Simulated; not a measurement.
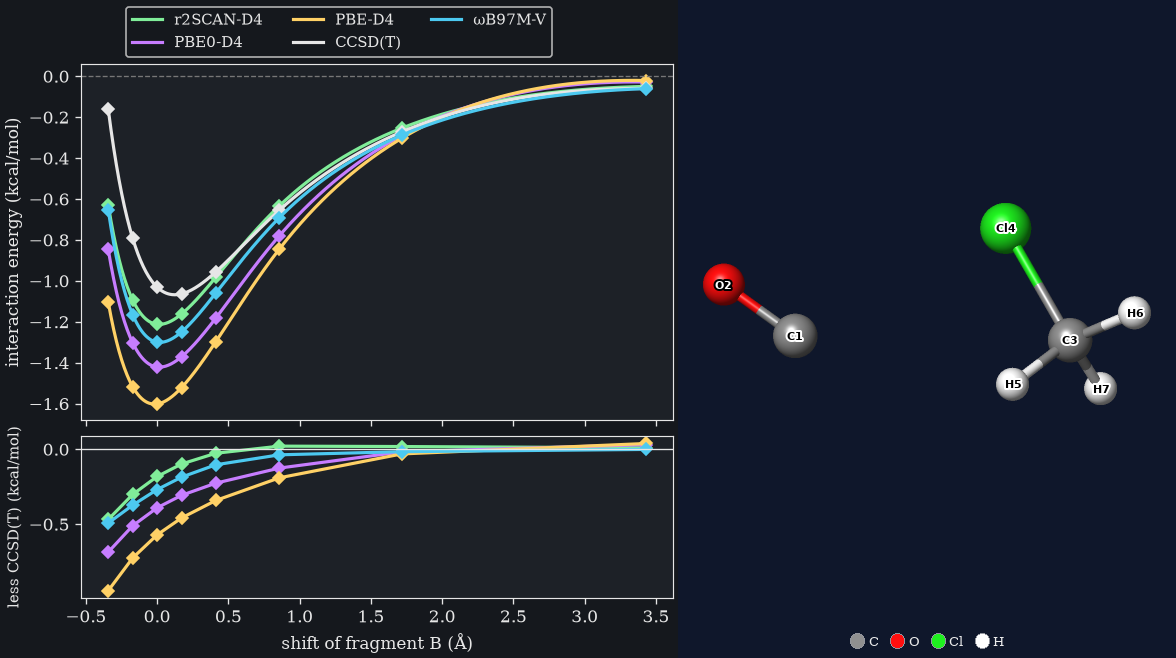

Interaction curve of the pair CO (A) and CH₃Cl (B), SMILES [C-]#[O+].CCl, from the arrangement drawn (closest contact, H···H pairs aside, C1···H5 2.84 Å; others can bind more strongly), without the energy that it costs to deform the partners. Def2-TZVPPD, cores frozen in correlated methods. Fragment B of a pair is moved rigidly from the minimum (PBE0-D4/def2-TZVP) along the line between the fragments' mean atom positions; interaction energies with counterpoise. Splines pass through the computed points, which are marked.

Question: Order the curves at −0.34 Å, where they differ most.

Answer: PBE-D4 −1.10, PBE0-D4 −0.85, ωB97M-V −0.65, r2SCAN-D4 −0.63, CCSD(T) −0.16 kcal/mol, from lowest to highest.

Question: Where is the minimum of each curve?

Answer: r2SCAN-D4: near 0.02 Å, −1.21 kcal/mol; PBE0-D4: near 0.02 Å, −1.42 kcal/mol; PBE-D4: near −0.02 Å, −1.60 kcal/mol; CCSD(T): near 0.12 Å, −1.07 kcal/mol; ωB97M-V: near 0.02 Å, −1.30 kcal/mol (from the spline).

Timing: 189 of the runs behind this (inputs of 2 to 7 atoms) took 0.1 to 26 s of wall time each (median 1.1 s), on 4 threads of Intel Xeon Platinum 8488C. The hosts were shared with other jobs. The program was a development build.
